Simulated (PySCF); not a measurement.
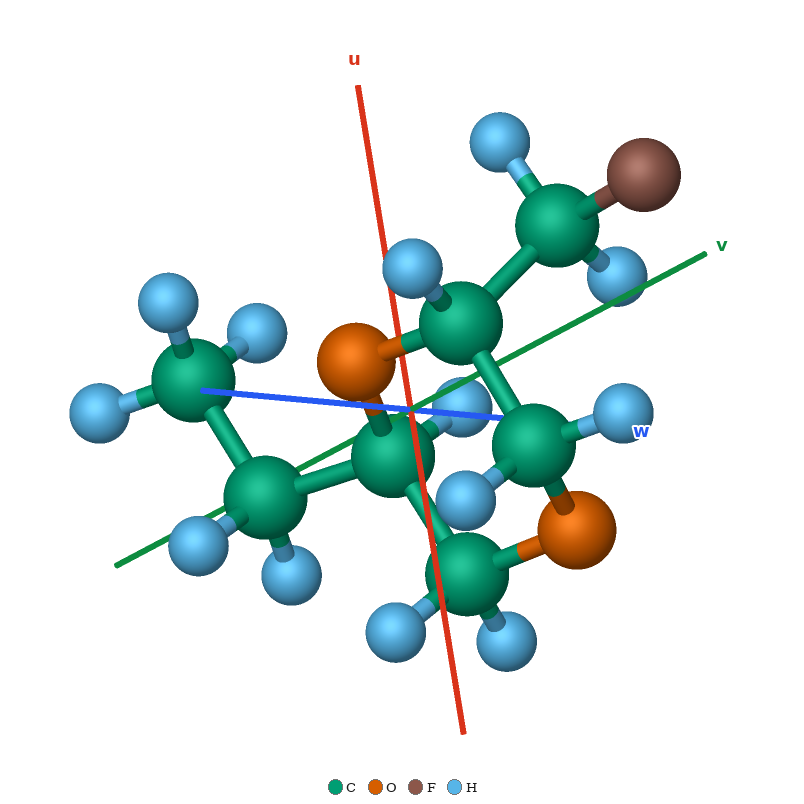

The lines u, v and w are the principal axes of the static dipole polarisability. Computed geometry: PBE0-D3(BJ)/def2-SVP optimisation. No frequency run is at hand to confirm it as a minimum. Computed with B3LYP/def2-SVPD (PySCF 2.14.0).

Question. Along which axis is the molecule most polarisable, and along which least?

Answer. Most along v, least along w.

Question. Give the three principal values.

Answer. u 90.3, v 104.2, w 81.0 bohr³; mean 91.8, anisotropy 20.2 bohr³.

Timing: the TDDFT B3LYP/def2-SVPD run behind this (23 atoms in its input) took 5.8 min of wall time on one thread (processor not recorded).
